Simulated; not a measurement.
# C2H10N2Si: molecular dynamics

Aim: follow the molecule's vibrations and see whether its bonds hold. The start is relaxed first. Runs: 150 steps of 0.5 fs at constant energy, with velocities drawn for 500 K; 150 steps of 0.5 fs under a Langevin thermostat, set from 500 K to 10 K by a schedule. SMILES of the start: C[Si](C)(N)N.

Program: an electronic-structure code. Level of theory: RKS PBE/6-31G. These are calculated values, not measurements.

**1. The structure to begin with**

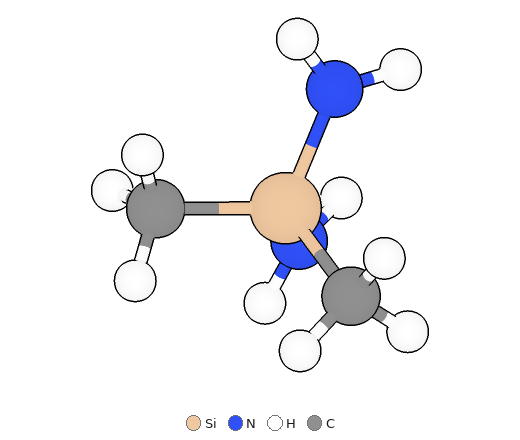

The starting structure, seen from a chosen angle (silicon light orange, nitrogen blue, hydrogen white, carbon grey).

As a file:

```xyz
15

Si    0.0000    0.0000    0.0000
N     0.0000    0.0000    1.8200
H    -0.8770   -0.2713    2.3500
H     0.8770    0.2713    2.3500
C     1.7634    0.0000   -0.6227
H     2.1111   -1.0463   -0.7509
H     1.8119    0.5276   -1.5981
H     2.4154    0.5187    0.1108
C    -0.8808    1.5259   -0.6227
H    -1.9334    1.2723   -0.8671
H    -0.8624    2.3106    0.1622
H    -0.3704    1.9025   -1.5336
N    -0.8572   -1.4851   -0.6061
H    -1.3922   -2.1014    0.0704
H    -0.8219   -1.7344   -1.6357
```

**2. Relaxing the start**

The input, input.yaml:

```yaml
crystal:
  periodic: [false, false, false]
  atoms:
    - { symbol: Si, position_ang: [0.0, 0.0, 0.0] }
    - { symbol: "N", position_ang: [0.0, 0.0, 1.82] }
    - { symbol: H, position_ang: [-0.877, -0.2713, 2.35] }
    - { symbol: H, position_ang: [0.877, 0.2713, 2.35] }
    - { symbol: C, position_ang: [1.7634, 0.0, -0.6227] }
    - { symbol: H, position_ang: [2.1111, -1.0463, -0.7509] }
    - { symbol: H, position_ang: [1.8119, 0.5276, -1.5981] }
    - { symbol: H, position_ang: [2.4154, 0.5187, 0.1108] }
    - { symbol: C, position_ang: [-0.8808, 1.5259, -0.6227] }
    - { symbol: H, position_ang: [-1.9334, 1.2723, -0.8671] }
    - { symbol: H, position_ang: [-0.8624, 2.3106, 0.1622] }
    - { symbol: H, position_ang: [-0.3704, 1.9025, -1.5336] }
    - { symbol: "N", position_ang: [-0.8572, -1.4851, -0.6061] }
    - { symbol: H, position_ang: [-1.3922, -2.1014, 0.0704] }
    - { symbol: H, position_ang: [-0.8219, -1.7344, -1.6357] }
basis:
  gaussian: { orbitals: "6-31G" }
hamiltonian:
  xc: pbe
relax:
  f_tol: 0.02
  max_steps: 40
```

Run with:

```
dft run input.yaml --threads 1 --pin off --max-ram 2048MiB --backend cpu --events-out ev --progress --plain --runs-dir out
```

What it wrote (excerpt; [...] marks lines left out):

```text
Warning: RAYON_NUM_THREADS=1 ignored (pool sized by the plan → 1); use --threads N
[...]
Functional definition: PBE
[...]
1047 factors; integrals over basis functions are off by at most 1.7e-4 eV
[...]
mean field -13082.57170387 eV, -480.7756424316 hartree, gradient 5.1e-5 eV, S^2 0.000000; 0 other end points of the search recorded, 0 dependent functions left out
[...]
reference -13082.57173509 eV, -480.7756435788 hartree; 25, 25 occupied and 44, 44 virtual orbitals, 1047 factors
relax step   1: F+E_penalty+E_count = -13082.57170387 eV  Δ(F+E_penalty+E_count) = +0.000e0 eV  max|allowed force component| = 1.801e0 eV/Å  Δτ_max = 0.0000 Å  (24 SCF iters, accepted)
[...]
relax step   3: F+E_penalty+E_count = -13083.00347894 eV  Δ(F+E_penalty+E_count) = -1.021e-1 eV  max|allowed force component| = 2.266e-1 eV/Å  Δτ_max = 0.1592 Å  (26 SCF iters, accepted)
[...]
relax step   5: F+E_penalty+E_count = -13083.11520599 eV  Δ(F+E_penalty+E_count) = -5.520e-2 eV  max|allowed force component| = 2.009e-1 eV/Å  Δτ_max = 0.2000 Å  (26 SCF iters, accepted)
[...]
relax step   7: F+E_penalty+E_count = -13083.15537568 eV  Δ(F+E_penalty+E_count) = -8.032e-3 eV  max|allowed force component| = 2.386e-1 eV/Å  Δτ_max = 0.2000 Å  (26 SCF iters, accepted)
[...]
relax step   8: F+E_penalty+E_count = -13083.16262167 eV  Δ(F+E_penalty+E_count) = -7.246e-3 eV  max|allowed force component| = 4.405e-2 eV/Å  Δτ_max = 0.0766 Å  (23 SCF iters, accepted)
[...]
reference -13083.16362329 eV, -480.7973950689 hartree; 25, 25 occupied and 44, 44 virtual orbitals, 1047 factors
Total energy: -13083.16362329 eV, -480.7973950689 hartree
Atom 0 at    -0.017162    -0.025491     0.007645 Å, force    -0.007016    -0.005683     0.008245 eV/Å
Atom 1 at    -0.033462    -0.159170     1.778052 Å, force     0.017682     0.002708    -0.007859 eV/Å
Atom 2 at    -0.880850    -0.348006     2.305329 Å, force    -0.001222    -0.000387     0.001606 eV/Å
Atom 3 at     0.801242    -0.031850     2.342555 Å, force    -0.005327     0.003636     0.005791 eV/Å
Atom 4 at     1.842757     0.050568    -0.453497 Å, force    -0.001752     0.001338     0.002077 eV/Å
Atom 5 at     2.367842    -0.871798    -0.152986 Å, force    -0.007085     0.002912    -0.000474 eV/Å
Atom 6 at     1.954696     0.170147    -1.544291 Å, force    -0.002231    -0.000922     0.002343 eV/Å
Atom 7 at     2.334636     0.908530     0.038230 Å, force     0.000274    -0.001936    -0.001105 eV/Å
Atom 8 at    -0.900059     1.522461    -0.701459 Å, force    -0.001999    -0.004559    -0.005670 eV/Å
Atom 9 at    -1.962191     1.549162    -0.404642 Å, force     0.006675    -0.002705     0.004229 eV/Å
Atom 10 at    -0.414834     2.437485    -0.322187 Å, force     0.002081    -0.001952    -0.000560 eV/Å
Atom 11 at    -0.844957     1.536298    -1.804491 Å, force    -0.001233    -0.001972     0.004429 eV/Å
Atom 12 at    -0.909144    -1.400247    -0.675098 Å, force    -0.001682     0.017870    -0.008864 eV/Å
Atom 13 at    -0.738442    -2.360611    -0.391671 Å, force    -0.001169    -0.001233     0.001722 eV/Å
Atom 14 at    -1.616572    -1.287077    -1.394989 Å, force     0.004002    -0.007116    -0.005909 eV/Å
Dipole moment:    -0.047254    -0.078042     0.055897 e Å
```

Run time: 74 s. Hardware: 1 thread of Arm Neoverse N1, shared host; peak memory 0.15 GiB.

Step by step:

```
step  energy from step 1 (eV)  largest force component (eV/Å)
   1                   0.0000                          1.8009
   2                  -0.3297                          0.7909
   3                  -0.4318                          0.2266
   4                  -0.4883                          0.3433
   5                  -0.5435                          0.2009
   6                  -0.5756                          0.1430
   7                  -0.5837                          0.2386
   8                  -0.5909                          0.0440
   9                  -0.5919                          0.0179
```

Step 1 is the start.

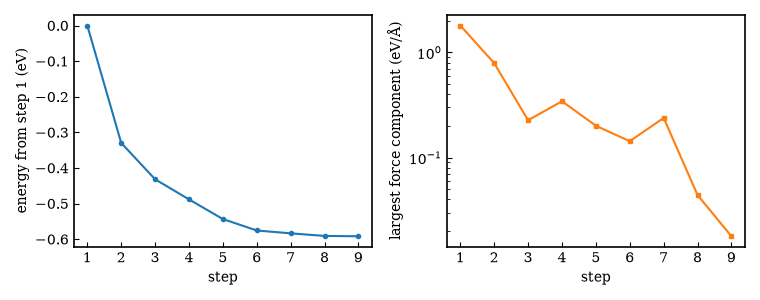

How energy and force went from step to step.

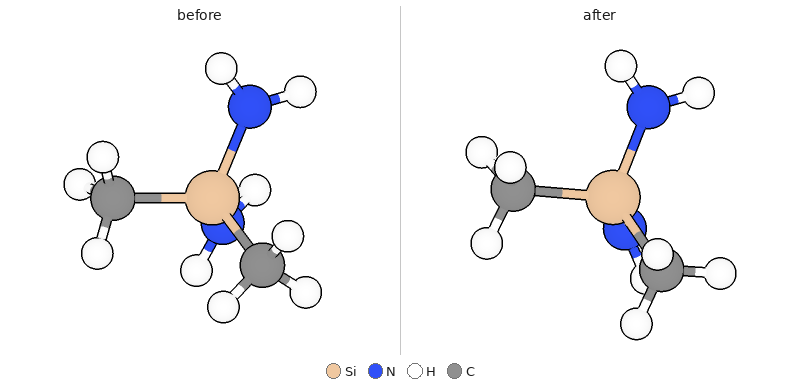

Before and after, at one scale.

After: Bond lengths: Si1–N2 1.776 Å, N2–H3 1.016 Å, N2–H4 1.016 Å, Si1–C5 1.918 Å, C5–H6 1.103 Å, C5–H7 1.103 Å, C5–H8 1.104 Å, Si1–C9 1.918 Å, C9–H10 1.103 Å, C9–H11 1.103 Å, C9–H12 1.104 Å, Si1–N13 1.775 Å, N13–H14 1.016 Å, N13–H15 1.016 Å. Angles (14 of 24 angles, heavy atoms first): N2–Si1–C5 104.6°, N2–Si1–C9 115.2°, N2–Si1–N13 108.7°, C5–Si1–C9 109.0°, C5–Si1–N13 115.2°, C9–Si1–N13 104.6°, Si1–N2–H3 122.6°, Si1–N2–H4 122.5°, Si1–C5–H6 111.3°, Si1–C5–H7 109.9°, Si1–C5–H8 110.8°, Si1–C9–H10 111.3°, Si1–C9–H11 109.9°, Si1–C9–H12 110.9°.

**3. Run 1**

150 steps of 0.5 fs at constant energy, with velocities drawn for 500 K, from the relaxed start.

The input, input.yaml:

```yaml
crystal:
  periodic: [false, false, false]
  atoms:
    - { symbol: Si, position_ang: [-0.017162, -0.025491, 0.007645] }
    - { symbol: "N", position_ang: [-0.033462, -0.15917, 1.778052] }
    - { symbol: H, position_ang: [-0.88085, -0.348006, 2.305329] }
    - { symbol: H, position_ang: [0.801242, -0.03185, 2.342555] }
    - { symbol: C, position_ang: [1.842757, 0.050568, -0.453497] }
    - { symbol: H, position_ang: [2.367842, -0.871798, -0.152986] }
    - { symbol: H, position_ang: [1.954696, 0.170147, -1.544291] }
    - { symbol: H, position_ang: [2.334636, 0.90853, 0.03823] }
    - { symbol: C, position_ang: [-0.900059, 1.522461, -0.701459] }
    - { symbol: H, position_ang: [-1.962191, 1.549162, -0.404642] }
    - { symbol: H, position_ang: [-0.414834, 2.437485, -0.322187] }
    - { symbol: H, position_ang: [-0.844957, 1.536298, -1.804491] }
    - { symbol: "N", position_ang: [-0.909144, -1.400247, -0.675098] }
    - { symbol: H, position_ang: [-0.738442, -2.360611, -0.391671] }
    - { symbol: H, position_ang: [-1.616572, -1.287077, -1.394989] }
basis:
  gaussian: { orbitals: "6-31G" }
hamiltonian:
  xc: pbe
md:
  timestep: 0.5
  n_steps: 150
  ensemble: nve
  temperature: 500.0
  initial_velocities: maxwell_boltzmann
  seed: 613392
```

Run with:

```
dft run input.yaml --threads 1 --pin off --max-ram 2048MiB --backend cpu --events-out ev --progress --plain --runs-dir out
```

What it wrote (excerpt; [...] marks lines left out):

```text
Warning: RAYON_NUM_THREADS=1 ignored (pool sized by the plan → 1); use --threads N
[...]
Functional definition: PBE
[...]
1044 factors; integrals over basis functions are off by at most 1.6e-4 eV
[...]
mean field -13083.16358096 eV, -480.7973935134 hartree, gradient 6.5e-5 eV, S^2 0.000000; 0 other end points of the search recorded, 0 dependent functions left out
[...]
reference -13083.16361256 eV, -480.7973946748 hartree; 25, 25 occupied and 44, 44 virtual orbitals, 1044 factors
md step     0: t =     0.00 fs  T =   500.0 K  F+E_penalty+E_count = -13083.16358096 eV  E_kin = 0.840190 eV  conserved = -13082.32339096 eV  (24 SCF iters)
[...]
md step    18: t =     9.00 fs  T =   266.7 K  F+E_penalty+E_count = -13082.76743837 eV  E_kin = 0.448082 eV  conserved = -13082.31935660 eV  (24 SCF iters)
[...]
md step    36: t =    18.00 fs  T =   253.0 K  F+E_penalty+E_count = -13082.74682389 eV  E_kin = 0.425144 eV  conserved = -13082.32168020 eV  (24 SCF iters)
[...]
md step    54: t =    27.00 fs  T =   191.5 K  F+E_penalty+E_count = -13082.64201387 eV  E_kin = 0.321753 eV  conserved = -13082.32026054 eV  (24 SCF iters)
[...]
md step    72: t =    36.00 fs  T =   223.9 K  F+E_penalty+E_count = -13082.69615588 eV  E_kin = 0.376253 eV  conserved = -13082.31990322 eV  (25 SCF iters)
md step    73: t =    36.50 fs  T =   206.0 K  F+E_penalty+E_count = -13082.66606940 eV  E_kin = 0.346166 eV  conserved = -13082.31990360 eV  (24 SCF iters)
md step    74: t =    37.00 fs  T =   191.1 K  F+E_penalty+E_count = -13082.64094841 eV  E_kin = 0.321128 eV  conserved = -13082.31982011 eV  (24 SCF iters)
```

**4. The output, continued: dynamics from the start**

Output, continued (excerpt; [...] marks lines left out):

```text
md step    75: t =    37.50 fs  T =   180.0 K  F+E_penalty+E_count = -13082.62216258 eV  E_kin = 0.302543 eV  conserved = -13082.31961967 eV  (24 SCF iters)
[...]
md step    94: t =    47.00 fs  T =   200.8 K  F+E_penalty+E_count = -13082.65728952 eV  E_kin = 0.337460 eV  conserved = -13082.31982935 eV  (24 SCF iters)
[...]
md step   113: t =    56.50 fs  T =   302.8 K  F+E_penalty+E_count = -13082.83042040 eV  E_kin = 0.508736 eV  conserved = -13082.32168413 eV  (24 SCF iters)
[...]
md step   132: t =    66.00 fs  T =   204.7 K  F+E_penalty+E_count = -13082.66255473 eV  E_kin = 0.343906 eV  conserved = -13082.31864830 eV  (24 SCF iters)
[...]
md step   149: t =    74.50 fs  T =   298.7 K  F+E_penalty+E_count = -13082.82445728 eV  E_kin = 0.501884 eV  conserved = -13082.32257347 eV  (24 SCF iters)
[...]
Atom 5 at     2.456756    -0.575892     0.012751 Å, force     0.093423    -0.308631     0.166115 eV/Å
Atom 6 at     1.925853     0.163047    -1.506530 Å, force     0.082810     0.119984    -0.032479 eV/Å
Atom 7 at     2.114628     1.174601    -0.023597 Å, force    -0.143811    -0.512726    -0.297122 eV/Å
Atom 8 at    -0.790808     1.485332    -0.786957 Å, force    -0.317154     0.837194     1.392648 eV/Å
Atom 9 at    -1.872352     1.519689    -0.579702 Å, force     0.053510     0.308582    -0.326705 eV/Å
Atom 10 at    -0.284787     2.399992    -0.437013 Å, force    -0.292419     0.124492     0.696953 eV/Å
Atom 11 at    -0.530496     1.548671    -1.810186 Å, force    -0.182398    -0.464177    -1.905700 eV/Å
Atom 12 at    -1.027439    -1.387930    -0.596455 Å, force     0.482970     0.393237    -0.088997 eV/Å
Atom 13 at    -0.679746    -2.335188    -0.454239 Å, force    -0.375095    -0.039492    -0.083154 eV/Å
Atom 14 at    -1.827931    -1.266936    -1.224686 Å, force     0.415273    -0.149898     0.185397 eV/Å
Dipole moment:     0.029703    -0.065815    -0.014032 e Å
```

Run time: 17 min. Hardware: 1 thread of Arm Neoverse N1, shared host; peak memory 0.14 GiB.

**5. The trajectory**

One step in 11; energies are changes from step 0:

```
time (fs)  T (K)  potential energy change (meV/atom)  total energy change (meV/atom)
      0.0    500                                 0.0                            0.00
      5.5    280                                24.8                            0.18
     11.0    359                                15.8                            0.10
     16.5    208                                32.9                            0.24
     22.0    351                                16.7                            0.03
     27.5    203                                33.5                            0.18
     33.0    303                                22.2                            0.08
     38.5    177                                36.5                            0.27
     44.0    223                                31.3                            0.17
     49.5    177                                36.5                            0.24
     55.0    254                                27.8                            0.20
     60.5    186                                35.4                            0.29
     66.0    205                                33.4                            0.32
     71.5    190                                35.0                            0.30
     75.0    287                                23.9                            0.07
```

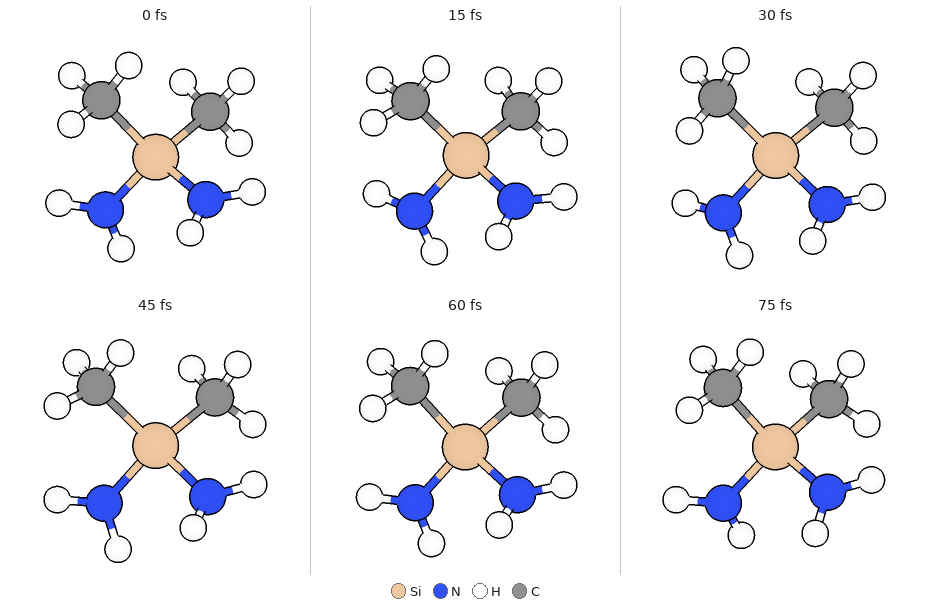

Six frames of the run, seen from a free direction. Sticks join atoms within a bonding distance in each frame.

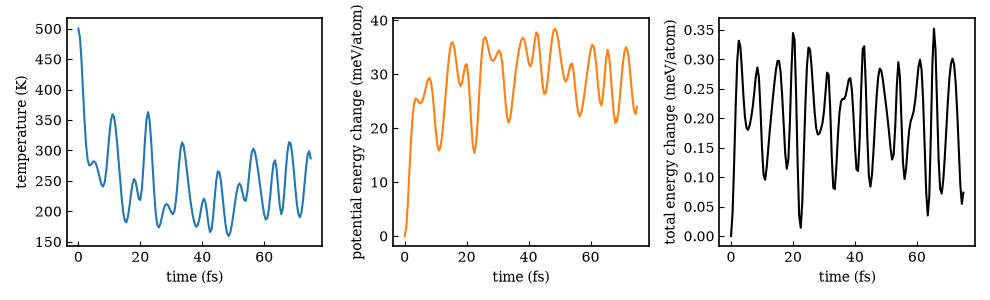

Traces against time; each panel has its own scale.

**6. Frames from the trajectory**

Positions (Å) and forces (eV/Å):

```xyz
15
time_fs=10.5 T=349 dE=0.2555
Si    0.006   -0.001   -0.005   -1.015   -0.611    0.424
N    -0.004   -0.216    1.734   -1.812   -0.448    0.231
H    -0.869   -0.509    2.224    0.708    0.322   -0.371
H     0.798   -0.163    2.308    1.081    0.124    0.779
C     1.829    0.067   -0.425    0.366    0.681   -0.093
H     2.380   -0.806   -0.058    0.057   -0.125   -0.016
H     1.987    0.193   -1.507    0.154   -0.014    0.021
H     2.195    0.975    0.101    0.313   -0.138   -0.206
C    -0.914    1.474   -0.723    0.691    0.800    0.863
H    -1.985    1.532   -0.532   -0.222   -0.182    0.117
H    -0.430    2.411   -0.403   -0.120    0.146    0.262
H    -0.709    1.435   -1.764   -0.135   -0.032   -1.739
N    -0.975   -1.348   -0.605    0.225    0.115   -0.246
H    -0.812   -2.274   -0.250    0.012   -0.619    0.202
H    -1.353   -1.330   -1.543   -0.304   -0.018   -0.227
15
time_fs=21.5 T=317 dE=0.3090
Si   -0.001    0.005   -0.005    0.079    0.103    0.012
N     0.017   -0.284    1.728   -1.669   -0.272    0.130
H    -0.842   -0.596    2.211    0.650    0.306   -0.251
H     0.832   -0.239    2.295    0.823    0.143    0.589
C     1.856    0.122   -0.405    0.766   -0.183   -0.090
H     2.374   -0.768   -0.001   -0.002    0.011   -0.025
H     2.110    0.182   -1.477   -0.234   -0.039   -0.084
H     2.332    1.007    0.062   -0.244   -0.010    0.074
C    -0.887    1.486   -0.788   -0.887   -0.331    2.082
H    -1.959    1.353   -0.577   -0.153    0.093    0.234
H    -0.580    2.440   -0.375    0.294    0.524   -0.042
H    -0.827    1.445   -1.831    0.531    0.164   -2.221
N    -1.034   -1.328   -0.562    0.343    0.160   -0.592
H    -0.937   -2.231   -0.138    0.090   -0.761    0.507
H    -1.236   -1.413   -1.552   -0.387    0.091   -0.324
15
time_fs=32.0 T=246 dE=0.4304
Si   -0.005    0.008   -0.004    0.271   -0.080   -0.221
N     0.020   -0.349    1.748    0.483    0.426   -0.100
H    -0.793   -0.595    2.298   -0.197    0.015    0.036
H     0.879   -0.214    2.293   -0.372   -0.012   -0.192
C     1.927    0.158   -0.398   -1.022   -0.164    0.216
H     2.404   -0.732    0.029    0.315   -0.106    0.035
H     2.070    0.163   -1.489    0.186    0.158    0.016
H     2.336    1.077    0.076   -0.098   -0.234   -0.264
C    -0.905    1.515   -0.842    0.032   -0.413    3.415
H    -1.940    1.328   -0.569   -0.623    0.250   -0.265
H    -0.610    2.508   -0.514    0.203    0.378    0.723
H    -0.749    1.563   -1.851    0.256   -0.445   -3.411
N    -1.065   -1.347   -0.556    0.724    0.637    0.069
H    -1.059   -2.186    0.005    0.019   -0.420    0.068
H    -1.404   -1.453   -1.504   -0.178    0.012   -0.124
15
time_fs=43.0 T=170 dE=0.5592
Si   -0.001    0.004   -0.010   -0.743   -0.605    0.327
N     0.024   -0.390    1.756    2.162    1.072   -0.353
H    -0.787   -0.528    2.314   -0.970   -0.150    0.519
H     0.884   -0.147    2.312   -1.106   -0.356   -0.663
C     1.928    0.159   -0.384   -0.262    0.604   -0.266
H     2.576   -0.634    0.022   -0.327   -0.172    0.112
H     2.129    0.230   -1.468   -0.157   -0.167   -0.087
H     2.300    1.130    0.017   -0.205   -0.177    0.115
C    -0.923    1.544   -0.859    0.069   -0.780    3.169
H    -2.006    1.566   -0.822   -0.637   -0.358    0.651
H    -0.554    2.463   -0.428    0.386    0.726   -0.084
H    -0.721    1.427   -1.852    1.143    0.089   -3.422
N    -1.051   -1.357   -0.551    0.027   -0.384    0.198
H    -1.150   -2.183    0.057    0.328    0.386   -0.334
H    -1.685   -1.384   -1.354    0.292    0.271    0.118
15
time_fs=53.5 T=219 dE=0.4764
Si   -0.017   -0.019   -0.007    0.575    0.653    0.075
N     0.040   -0.382    1.737    1.032    0.742    0.482
H    -0.836   -0.468    2.226   -0.454   -0.182    0.449
H     0.841   -0.137    2.358   -0.755   -0.203   -0.669
C     1.888    0.181   -0.394   -0.655    0.318    0.221
H     2.462   -0.626    0.079    0.086   -0.111    0.036
H     2.091    0.188   -1.475    0.073    0.114   -0.015
H     2.185    1.157    0.069    0.024   -0.404   -0.352
C    -0.893    1.536   -0.854    0.489   -0.421    2.844
H    -1.970    1.552   -0.734   -0.465    0.018   -0.070
H    -0.452    2.486   -0.557   -0.013    0.436    0.958
H    -0.574    1.533   -1.829    0.381   -0.579   -3.404
N    -1.021   -1.354   -0.544   -0.515   -0.542   -0.076
H    -1.017   -2.244   -0.011   -0.119    0.688   -0.702
H    -1.795   -1.164   -1.191    0.317   -0.526    0.225
15
time_fs=64.5 T=239 dE=0.4411
Si   -0.019   -0.025   -0.003   -0.064    0.490   -0.102
N     0.040   -0.335    1.732   -1.196    0.053    0.579
H    -0.837   -0.539    2.244    0.661    0.060   -0.333
H     0.815   -0.106    2.332    0.440    0.169    0.267
C     1.800    0.193   -0.402    0.991   -0.084    0.149
H     2.347   -0.624    0.099    0.291    0.051   -0.113
H     2.056    0.193   -1.471   -0.127   -0.074   -0.088
H     2.164    1.163    0.016   -0.197   -0.330   -0.081
C    -0.797    1.515   -0.838   -1.653   -0.705    3.309
H    -1.885    1.491   -0.685   -0.418   -0.010    0.315
H    -0.474    2.425   -0.348    0.556    0.612   -0.229
H    -0.725    1.454   -1.857    0.997    0.220   -3.126
N    -1.010   -1.353   -0.555   -1.033   -1.253   -0.698
H    -0.882   -2.337   -0.270    0.117    0.699   -0.037
H    -1.857   -1.238   -1.133    0.633    0.103    0.189
15
time_fs=75.0 T=287 dE=0.3591
Si   -0.021   -0.021    0.000   -0.914   -1.159    0.630
N     0.023   -0.266    1.761   -1.907   -0.648   -0.181
H    -0.758   -0.691    2.307    0.823    0.557   -0.683
H     0.826   -0.024    2.284    1.072    0.317    0.865
C     1.783    0.171   -0.413    1.109    0.624   -0.338
H     2.457   -0.576    0.013    0.093   -0.309    0.166
H     1.926    0.163   -1.506    0.083    0.120   -0.033
H     2.115    1.175   -0.024   -0.144   -0.513   -0.297
C    -0.791    1.485   -0.787   -0.317    0.837    1.393
H    -1.872    1.520   -0.580    0.053    0.309   -0.327
H    -0.285    2.400   -0.437   -0.292    0.124    0.697
H    -0.530    1.549   -1.810   -0.182   -0.464   -1.906
N    -1.027   -1.388   -0.597    0.483    0.393   -0.089
H    -0.680   -2.335   -0.454   -0.375   -0.040   -0.083
H    -1.828   -1.267   -1.225    0.415   -0.150    0.185
```

On run 1: The temperature starts at 500 K and averages 230 K in the second half, where it ranges from 159 to 313 K; a mean near half the start is what vibrations about a minimum give, since they share energy equally between motion and strain. The total energy strays from its start by at most 0.35 meV/atom, 1.3 % of the mean kinetic energy, so a step of 0.5 fs is short enough over this time. No bond forms or breaks.

[end of part 1 of 2]
